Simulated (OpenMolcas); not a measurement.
# Nd³⁺ in Cs2NaYCl6: RASSCF levels and susceptibility

Aim: the ligand-field states of Nd³⁺ in this surrounding, its lowest levels with spin-orbit coupling and its magnetic susceptibility.

Method: state-averaged RASSCF, spin-orbit coupling by RASSI with atomic mean-field integrals. Code: OpenMolcas 26.06.

1 further run of the same task is left out (set aside as unsound or not needed).

### Step 1. The atom as given

```
Species                           : Nd³⁺ (neodymium, Z = 60, 57 electrons)
Basis                             : ANO-RCC-VDZP [7s6p4d2f1g], 200 functions with the ligands
Scalar Hamiltonian                : DKH2, point nucleus
Inactive shells                   : 1s 2s 2p 3s 3p 3d 4s 4p 4d 5s 5p of the metal, and all ligand shells
Active space                      : 3 electrons in 12 orbitals (RAS2 4f; RAS3 5d, at most 1 electrons)
Some configurations of this space : 4f2 5d, 4f3
Orbitals                          : optimised for the highest spin of each parity, averaged over all roots
```

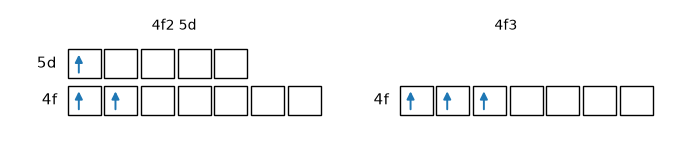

Occupation of the outer shells (arrows by Hund's rule).

Nd³⁺ is taken with its 6 nearest chloride ions at 2.7 Å, on the cation site of Cs2NaYCl6 (a = 10.7396 Å). The rest of the host is ab initio model potentials to 7.6 Å, with orthogonalisation functions on the cations behind the ligands, and point charges beyond; the distance is set by hand, nothing relaxes, and no local charge compensation is placed. Ligand basis ANO-RCC-VDZP.

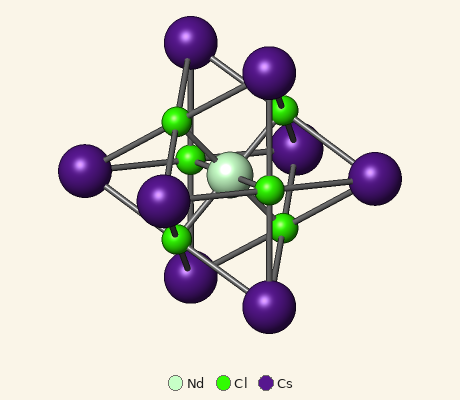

The cluster and the nearest host cations, which are model potentials (neodymium light green, chlorine green, caesium purple); what lies farther out is not drawn.

```xyz
15

Nd    0.0000    0.0000    0.0000
Cl    2.7000    0.0000    0.0000
Cl    0.0000    2.7000    0.0000
Cl   -2.7000    0.0000    0.0000
Cl    0.0000   -2.7000    0.0000
Cl    0.0000    0.0000    2.7000
Cl    0.0000    0.0000   -2.7000
Cs    2.6849   -2.6849   -2.6849
Cs   -2.6849    2.6849    2.6849
Cs    2.6849   -2.6849    2.6849
Cs   -2.6849    2.6849   -2.6849
Cs    2.6849    2.6849   -2.6849
Cs   -2.6849   -2.6849    2.6849
Cs    2.6849    2.6849    2.6849
Cs   -2.6849   -2.6849   -2.6849
```

Each step is its own input file, run in one work folder so that later steps find the files of earlier ones. Labels, J, g values, rates, χT and fits are worked out afterwards by a script from the matrices that RASSI stores.

### Step 2. One- and two-electron integrals

The input, a.inp:

```
&GATEWAY
Basis set
Nd.ANO-RCC-VDZP.
Nd1 0.0 0.0 0.0 Angstrom
End of basis
Basis set
Cl.ANO-RCC-VDZP.
L1 2.700000 0.000000 0.000000 Angstrom
L2 0.000000 2.700000 0.000000 Angstrom
L3 0.000000 0.000000 2.700000 Angstrom
End of basis
Basis set
Na.EMB-AIMP.Al-Abdalla.7s4p.1s1p.ECP.Cs2NaYCl6.
PseudoCharge
* 3 symmetry-unique lattice sites within 7.6 angstrom
End of basis
Basis set
Cs.EMB-AIMP.Al-Abdalla.0s.0s.ECP.Cs2NaYCl6.
PseudoCharge
* 4 symmetry-unique lattice sites within 7.6 angstrom
End of basis
Basis set
Cl.EMB-AIMP.Al-Abdalla.0s.0s.ECP.Cs2NaYCl6.
PseudoCharge
* 12 symmetry-unique lattice sites within 7.6 angstrom
End of basis
Basis set
Y.EMB-AIMP.Al-Abdalla.0s.0s.ECP.Cs2NaYCl6.
PseudoCharge
* 6 symmetry-unique lattice sites within 7.6 angstrom
End of basis
Symmetry
XYZ
AngMom=0.0 0.0 0.0
AMFI
RICD
XField
1564 Angstrom 0
* Evjen-weighted lattice charges
&SEWARD
```

On the command line:

```sh
$ OMP_NUM_THREADS=1 MOLCAS_MEM=3686 MOLCAS_PROJECT=a pymolcas a.inp > a.log
```

The log of the run:

```text
Basis set label: ND.ANO-RCC...7S6P4D2F1G.

      Electronic valence basis set:
      ------------------
      Associated Effective Charge  60.000000 au
      Associated Actual Charge     60.000000 au
      Nuclear Model: Point charge

      Shell  nPrim  nBasis  Cartesian Spherical Contaminant
         s      25       7        X
         p      22       6        X
         d      15       4                 X
         f      11       2                 X
         g       4       1                 X
                  Relativistic Douglas-Kroll-Hess integrals:
                    - DKH order of Hamiltonian: 2
                    - DKH order of Properties : 0
                  Atomic mean-field integrals
```

### Step 3. RASSCF: quartets, 35 roots

The input, a.inp:

```
&RASSCF
FileOrb=start.orb
Symmetry=2
Spin=4
nActEl=3 0 1
Inactive=42 39
Ras2=0 7
Ras3=5 0
CIRoot=35 35 1
SDav=35
CIMx=300
Iter=150 100
PrWF=0.3
OrbListing=Nothing
MaxOrb=0
LevShft=1.0
>>> COPY $Project.JobIph JOB001
```

start.orb holds start orbitals that the driver prepared beforehand, or those of the step before.

The log of the run (excerpt; [...] marks lines left out):

```text
[...]
      Number of active orbitals                 12
[...]
      Spin quantum number                      1.5
[...]
      Active orbitals                            5   7
[...]
      Number of CSFs                            35
      Number of root(s) required                35
[...]
 ###    WARNING: Problems in orbital optimization.                           ###
 ###                                                                         ###
 ###                                                                         ###
[...]
      Convergence after 17 iterations
[...]
      Natural orbitals and occupation numbers for root  1
      sym 1:   0.000000   0.000000   0.000000   0.000000   0.000000
      sym 2:   0.150573   0.000000   0.150573   0.150573   0.849427   0.849427   0.849427
      Natural orbitals and occupation numbers for root  2
      sym 1:   0.000000   0.000000   0.000000   0.000000   0.000000
      sym 2:   0.596620   0.752418   0.031811   0.229513   0.536627   0.454496   0.398515
      Natural orbitals and occupation numbers for root  3
      sym 1:   0.000000   0.000000   0.000000   0.000000   0.000000
      sym 2:   0.396770   0.227777   0.457684   0.031944   0.598874   0.532800   0.754151
::    RASSCF root number  1 Total energy: -12382.85114732
::    RASSCF root number  2 Total energy: -12382.85049128
[...]
::    RASSCF root number 27 Total energy: -12382.74602104
::    RASSCF root number 28 Total energy: -12382.74602104
::    RASSCF root number 29 Total energy: -12382.74602104
::    RASSCF root number 30 Total energy: -12382.74463223
```

The warning on the orbital optimisation comes with active orbitals that are nearly full or empty in all roots, whose rotations are then almost redundant.

### Step 4. Reference wave functions, doublets, 87 roots

The input, a.inp:

```
&RASSCF
FileOrb=start.orb
Symmetry=2
Spin=2
nActEl=3 0 1
Inactive=42 39
Ras2=0 7
Ras3=5 0
CIRoot=87 87 1
SDav=112
CIMx=300
Iter=150 100
PrWF=0.3
OrbListing=Nothing
MaxOrb=0
CIOnly
LevShft=1.0
>>> COPY $Project.JobIph JOB002
```

On the command line:

```sh
$ OMP_NUM_THREADS=1 MOLCAS_MEM=3686 MOLCAS_PROJECT=a pymolcas a.inp > a.log
```

The log of the run (excerpt; [...] marks lines left out):

```text
[...]
      Number of active orbitals                 12
[...]
      Spin quantum number                      0.5
[...]
      Active orbitals                            5   7
[...]
      Number of CSFs                           112
      Number of root(s) required                87
[...]
      Natural orbitals and occupation numbers for root  1
      sym 1:   0.000000   0.000000   0.000000   0.000000   0.000000
      sym 2:   0.459452   0.451265   0.393841   0.390976   0.441598   0.436243   0.426624
      Natural orbitals and occupation numbers for root  2
      sym 1:   0.000000   0.000000   0.000000   0.000000   0.000000
      sym 2:   0.394064   0.434853   0.426830   0.390608   0.451569   0.460032   0.442044
      Natural orbitals and occupation numbers for root  3
      sym 1:   0.000000   0.000000   0.000000   0.000000   0.000000
      sym 2:   0.394901   0.460855   0.389759   0.444302   0.453227   0.434677   0.422278
::    RASSCF root number  1 Total energy: -12382.78589900
::    RASSCF root number  2 Total energy: -12382.78589900
[...]
::    RASSCF root number 27 Total energy: -12382.75238168
::    RASSCF root number 28 Total energy: -12382.75200585
::    RASSCF root number 29 Total energy: -12382.75200585
::    RASSCF root number 30 Total energy: -12382.75200585
```

CIOnly: the orbitals of an earlier block are kept, and only the CI is solved.

### Step 5. Reference wave functions, quartets, 105 roots

The input, a.inp:

```
&RASSCF
FileOrb=start.orb
Symmetry=1
Spin=4
nActEl=3 0 1
Inactive=42 39
Ras2=0 7
Ras3=5 0
CIRoot=105 105 1
SDav=105
CIMx=300
Iter=150 100
PrWF=0.3
OrbListing=Nothing
MaxOrb=0
LevShft=1.0
>>> COPY $Project.JobIph JOB003
```

The log of the run (excerpt; [...] marks lines left out):

```text
[...]
      Number of active orbitals                 12
[...]
      Spin quantum number                      1.5
[...]
      Active orbitals                            5   7
[...]
      Number of CSFs                           105
      Number of root(s) required               105
[...]
      Convergence after 13 iterations
[...]
      Natural orbitals and occupation numbers for root  1
      sym 1:   0.333236   0.333236   0.000146   0.333236   0.000146
      sym 2:   0.100355   0.371056   0.100355   0.100355   0.442626   0.442626   0.442626
      Natural orbitals and occupation numbers for root  2
      sym 1:   0.490042   0.490211   0.000096   0.019187   0.000465
      sym 2:   0.496399   0.522813   0.002676   0.011984   0.498388   0.011578   0.456163
      Natural orbitals and occupation numbers for root  3
      sym 1:   0.046473   0.462669   0.000114   0.490298   0.000447
      sym 2:   0.040473   0.012458   0.500012   0.034373   0.446718   0.540142   0.425823
::    RASSCF root number  1 Total energy: -12382.59110102
::    RASSCF root number  2 Total energy: -12382.59079920
[...]
::    RASSCF root number 27 Total energy: -12382.57114539
::    RASSCF root number 28 Total energy: -12382.57114539
::    RASSCF root number 29 Total energy: -12382.57114539
::    RASSCF root number 30 Total energy: -12382.57018195
```

### Step 6. Reference wave functions, doublets, 87 roots

The input, a.inp:

```
&RASSCF
FileOrb=start.orb
Symmetry=1
Spin=2
nActEl=3 0 1
Inactive=42 39
Ras2=0 7
Ras3=5 0
CIRoot=87 87 1
SDav=245
CIMx=300
Iter=150 100
PrWF=0.3
OrbListing=Nothing
MaxOrb=0
CIOnly
LevShft=1.0
>>> COPY $Project.JobIph JOB004
```

The log of the run (excerpt; [...] marks lines left out):

```text
[...]
      Number of active orbitals                 12
[...]
      Spin quantum number                      0.5
[...]
      Active orbitals                            5   7
[...]
      Number of CSFs                           245
      Number of root(s) required                87
[...]
      Natural orbitals and occupation numbers for root  1
      sym 1:   0.301033   0.384332   0.003877   0.301033   0.009725
      sym 2:   0.019069   0.096284   0.300997   0.697012   0.566573   0.300998   0.019069
      Natural orbitals and occupation numbers for root  2
      sym 1:   0.301032   0.301033   0.009725   0.384332   0.003877
      sym 2:   0.697012   0.096284   0.300998   0.019069   0.300997   0.019069   0.566572
      Natural orbitals and occupation numbers for root  3
      sym 1:   0.384332   0.301033   0.009725   0.301032   0.003877
      sym 2:   0.697012   0.096284   0.300997   0.019069   0.019069   0.566572   0.300998
::    RASSCF root number  1 Total energy: -12382.59196902
::    RASSCF root number  2 Total energy: -12382.59196902
[...]
::    RASSCF root number 27 Total energy: -12382.55214448
::    RASSCF root number 28 Total energy: -12382.55214448
::    RASSCF root number 29 Total energy: -12382.54910791
::    RASSCF root number 30 Total energy: -12382.54910791
```

CIOnly: the orbitals of an earlier block are kept, and only the CI is solved.

### Step 7. State interaction with spin-orbit coupling

The input, a.inp:

```
&RASSI
NrOfJobIphs=4 35 73 13 8
1 2 3 4 5 6 7 8 9 10 11 12 13 14 15 16 17 18 19 20 21 22 23 24 25 26 27
28 29 30 31 32 33 34 35
1 2 3 4 5 6 7 8 9 10 11 12 13 14 15 16 17 18 19 20 21 22 23 24 25 26 27
28 29 30 31 32 33 34 35 36 37 38 39 40 41 42 43 44 45 46 47 48 49 50 51
52 53 54 55 56 57 58 59 60 61 62 63 64 65 66 67 68 69 70 71 72 73
1 2 3 4 5 6 7 8 9 10 11 12 13
1 2 3 4 5 6 7 8
IphNames
JOB001
JOB002
JOB003
JOB004
EJob
SpinOrbit
DIPRint=1.0
SOCoupling=1000.0
Subsets=2
Property=9
'ANGMOM' 1 'ANGMOM' 2 'ANGMOM' 3 'MLTPL  1' 1 'MLTPL  1' 2 'MLTPL  1' 3
'AMFI' 1 'AMFI' 2 'AMFI' 3
SOProperty=3
'ANGMOM' 1 'ANGMOM' 2 'ANGMOM' 3
```

The log of the run (excerpt; [...] marks lines left out):

```text
SPIN-FREE ENERGIES:
  (Shifted by EMIN (a.u.) =     -12382.8511473175)
 SF State       Relative EMIN(au)   Rel lowest level(eV)    D:o, cm**(-1)
     1             0.0000000000        0.0000000000              0.0000
     2             0.0006560385        0.0178517160            143.9838
     3             0.0006560385        0.0178517160            143.9838
     4             0.0006560385        0.0178517160            143.9838
     5             0.0012880135        0.0350486339            282.6863
     6             0.0012880135        0.0350486339            282.6863
     7             0.0018093815        0.0492357776            397.1133
     8             0.0018093815        0.0492357776            397.1133
     9             0.0018093815        0.0492357776            397.1133
    10             0.0018768244        0.0510709948            411.9154
[...]
Eigenvalues of complex Hamiltonian:
   -----------------------------------
  (Shifted by EMIN (a.u.) =     -12382.8511473175)
 SO State       Relative EMIN(au)   Rel lowest level(eV)    D:o, cm**(-1)
     1            -0.0157769813        0.0000000000              0.0000
     2            -0.0157769813        0.0000000000              0.0000
     3            -0.0157769813        0.0000000003              0.0000
     4            -0.0157769813        0.0000000003              0.0000
     5            -0.0151862497        0.0160746258            129.6506
     6            -0.0151862497        0.0160746258            129.6506
     7            -0.0147250069        0.0286256807            230.8817
     8            -0.0147250069        0.0286256807            230.8817
     9            -0.0147250069        0.0286256818            230.8817
    10            -0.0147250069        0.0286256818            230.8817
    11            -0.0066313753        0.2488646173           2007.2285
[...]
```

These steps: 1.7 min of run time, 1 thread of Intel Xeon 6975P-C (Granite Rapids), shared host.

States without spin-orbit coupling:

```
state  degeneracy  E (cm-1)  free-ion L (%)
  4A2           1         0         I (100)
  4T2           3       144         I (100)
   4E           2       283         I (100)
  4T1           3       397         I (100)
  4A1           1       412         I (100)
  4T2           3       511         I (100)
  2T1           3     14320         H (100)
  2T2           3     14378         H (100)
   2E           2     14583         H (100)
  2T1           3     14605         H (100)
  4T1           3     14610         F (100)
  4A1           1     14699         S (100)
  4A2           1     14760         F (100)
  4T2           3     14762         F (100)
  2A1           1     19065         G (100)
  2T1           3     19100          G (99)
   2E           2     19108          G (99)
  2T2           3     19187          G (98)
  2T1           3     21542         K (100)
  2T2           3     21571          K (99)
  2A2           1     21677         K (100)
  2T2           3     21759          K (98)
   2E           2     21783          K (99)
  2T1           3     21810          K (99)
```

With spin-orbit coupling:

```json
{"E (cm-1)": "0.0", "Degeneracy": "4", "Label": "Γ8", "2S+1": "4", "J": "4.53", "abs mJ (%)": "3/2 (31)", "g": ""}
{"E (cm-1)": "129.7", "Degeneracy": "2", "Label": "Γ6", "2S+1": "4", "J": "4.53", "abs mJ (%)": "1/2 (58)", "g": "2.63 2.63 2.63"}
{"E (cm-1)": "230.9", "Degeneracy": "4", "Label": "Γ8", "2S+1": "4", "J": "4.53", "abs mJ (%)": "7/2 (48)", "g": ""}
{"E (cm-1)": "2007", "Degeneracy": "2", "Label": "Γ7", "2S+1": "4", "J": "5.53", "abs mJ (%)": "3/2 (46)", "g": "3.39 3.39 3.39"}
{"E (cm-1)": "2022", "Degeneracy": "4", "Label": "Γ8", "2S+1": "4", "J": "5.53", "abs mJ (%)": "1/2 (43)", "g": ""}
{"E (cm-1)": "2127", "Degeneracy": "4", "Label": "Γ8", "2S+1": "4", "J": "5.52", "abs mJ (%)": "9/2 (42)", "g": ""}
{"E (cm-1)": "2140", "Degeneracy": "2", "Label": "Γ6", "2S+1": "4", "J": "5.52", "abs mJ (%)": "7/2 (73)", "g": "3.51 3.51 3.51"}
{"E (cm-1)": "4095", "Degeneracy": "2", "Label": "Γ7", "2S+1": "4", "J": "6.53", "abs mJ (%)": "3/2 (35)", "g": "5.10 5.10 5.10"}
{"E (cm-1)": "4120", "Degeneracy": "4", "Label": "Γ8", "2S+1": "4", "J": "6.53", "abs mJ (%)": "1/2 (38)", "g": ""}
{"E (cm-1)": "4237", "Degeneracy": "4", "Label": "Γ8", "2S+1": "4", "J": "6.52", "abs mJ (%)": "7/2 (30)", "g": ""}
{"E (cm-1)": "4251", "Degeneracy": "2", "Label": "Γ7", "2S+1": "4", "J": "6.52", "abs mJ (%)": "11/2 (45)", "g": "4.54 4.54 4.54"}
{"E (cm-1)": "4252", "Degeneracy": "2", "Label": "Γ6", "2S+1": "4", "J": "6.52", "abs mJ (%)": "9/2 (69)", "g": "5.52 5.52 5.52"}
{"E (cm-1)": "6242", "Degeneracy": "4", "Label": "Γ8", "2S+1": "4", "J": "7.53", "abs mJ (%)": "15/2 (29)", "g": ""}
{"E (cm-1)": "6338", "Degeneracy": "2", "Label": "Γ6", "2S+1": "4", "J": "7.53", "abs mJ (%)": "1/2 (52)", "g": "5.96 5.96 5.96"}
{"E (cm-1)": "6458", "Degeneracy": "4", "Label": "Γ8", "2S+1": "4", "J": "7.52", "abs mJ (%)": "9/2 (44)", "g": ""}
{"E (cm-1)": "6513", "Degeneracy": "4", "Label": "Γ8", "2S+1": "4", "J": "7.52", "abs mJ (%)": "11/2 (39)", "g": ""}
{"E (cm-1)": "6571", "Degeneracy": "2", "Label": "Γ7", "2S+1": "4", "J": "7.52", "abs mJ (%)": "13/2 (40)", "g": "6.82 6.82 6.82"}
{"E (cm-1)": "15546", "Degeneracy": "2", "Label": "Γ6", "2S+1": "2", "J": "4.52", "abs mJ (%)": "1/2 (58)", "g": "3.47 3.47 3.47"}
{"E (cm-1)": "15687", "Degeneracy": "4", "Label": "Γ8", "2S+1": "2", "J": "4.34", "abs mJ (%)": "3/2 (45)", "g": ""}
{"E (cm-1)": "15781", "Degeneracy": "4", "Label": "Γ8", "2S+1": "2", "J": "3.66", "abs mJ (%)": "7/2 (29)", "g": ""}
{"E (cm-1)": "15796", "Degeneracy": "4", "Label": "Γ8", "2S+1": "4", "J": "3.22", "abs mJ (%)": "1/2 (34)", "g": ""}
{"E (cm-1)": "16803", "Degeneracy": "2", "Label": "Γ7", "2S+1": "4", "J": "2.52", "abs mJ (%)": "3/2 (83)", "g": "1.85 1.85 1.85"}
{"E (cm-1)": "16855", "Degeneracy": "4", "Label": "Γ8", "2S+1": "4", "J": "2.52", "abs mJ (%)": "1/2 (50)", "g": ""}
{"E (cm-1)": "17712", "Degeneracy": "4", "Label": "Γ8", "2S+1": "4", "J": "1.52", "abs mJ (%)": "3/2 (50)", "g": ""}
```

The table of states holds 24 of 55 computed; the rest, higher up, is left out. Principal g values are given for doublets only; a zero marks a field direction without first-order Zeeman splitting.

Powder χT (cm³ K/mol): 0.80 at 2 K, 0.82 at 5 K, 0.86 at 10 K, 0.93 at 20 K, 1.12 at 50 K, 1.35 at 100 K, 1.47 at 150 K, 1.54 at 200 K, 1.58 at 250 K, 1.61 at 300 K.

The orbitals of the open shell are 99 to 100 % metal; the Mulliken charge of the metal is +1.86 e.

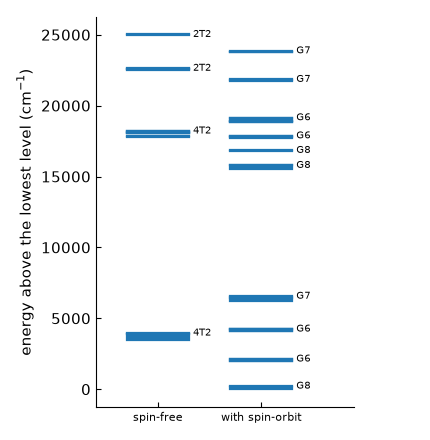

The states in the field without (left) and with (right) spin-orbit coupling.

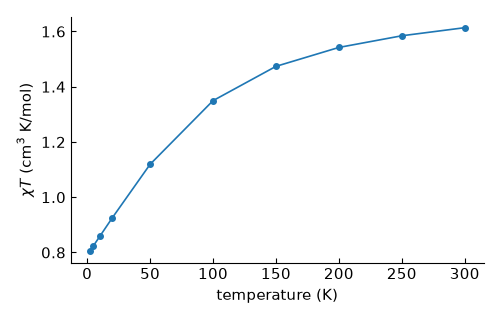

χT against temperature.

Stevens parameters of the J = 9/2 multiplet, 231 cm⁻¹ wide (cm⁻¹): B40 = -3.921e-02, B44 = -1.963e-01, B60 = -6.330e-04, B64 = 1.328e-02.

### Step 8. Summary of results

| quantity | value |
| --- | --- |
| method | RASSCF |
| spin-free ground state | 4A2, 1-fold in its orbital part |
| first state of the same spin within the active space | 4T2 at 144 cm⁻¹ |
| lowest level | 4-fold Γ8 |
| next level | 129.7 cm⁻¹ |
| χT at 300 K | 1.61 cm³ K/mol |
| effective moment at 300 K | 3.59 μB |

**Reading.** The spin-free ground state (4A2) comes to 100 % from free-ion I terms and keeps the highest spin of the shell. The doublets rest on orbitals optimised for another spin in at least one step, which raises them against the optimised states. Not all states of the active space went into the spin-orbit step. High states of lower spin are left out of the spin-orbit mixing, and CASSCF puts spin-flip levels too high. Spin-orbit splittings of 6p shells come out too small at this level. Without dynamic correlation the f → d energies can be off by 10000 cm-1.
